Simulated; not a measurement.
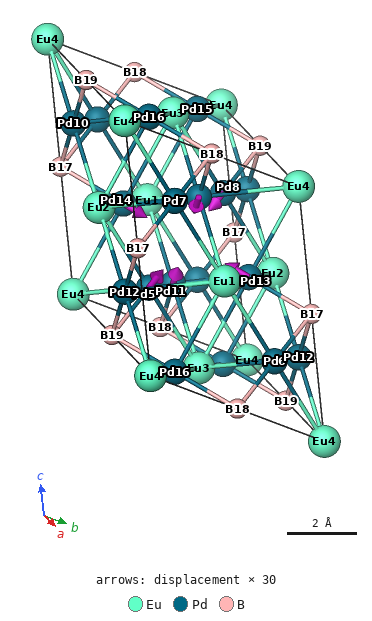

A relaxation of a defect cell of composition Eu₄B₃Pd₁₂. The starting structure is drawn; purple arrows show the displacements, magnified 30 times.

A ball-and-stick model of the cell of the calculation, seen slightly off an axis.

These are results of an electronic-structure code, DFT PBEsol, scalar-relativistic, plane waves, PAW, not measurements. Settings: plane-wave cutoff 420 eV; k-point mesh 4 × 4 × 4; occupations gaussian; smearing width 0.05 eV; mesh shifted by (0.5, 0.5, 0.5); collinear spin; atoms relaxed in a fixed cell; force threshold 0.03 eV/Å; at most 40 steps.

Question: Which element moves most?

Answer: Palladium: up to 0.028 Å, against 0.000 Å for europium.

Question: What did the optimiser do to the structure, and how much energy did it gain?

Answer: The largest moves, 0.028 Å, are those of Pd atoms. Eu and B stay in place. The cell stays as it was. Among the contacts that change: B–Pd 2.147 → 2.175 Å. Over 2 geometry steps the energy falls by 15.6 meV per cell of the calculation. The largest force component goes from 0.19 to 0.0005 eV/Å. Cost: 18 s on 8 threads of Intel(R) Xeon(R) 6975P-C (Granite Rapids), with other jobs on the host, peak memory 2.2 GiB.

Limits of the set-up: the periodic images lie only 7.4 Å apart, so the values are limited by the cell's size; 4f states are treated without a Hubbard U.
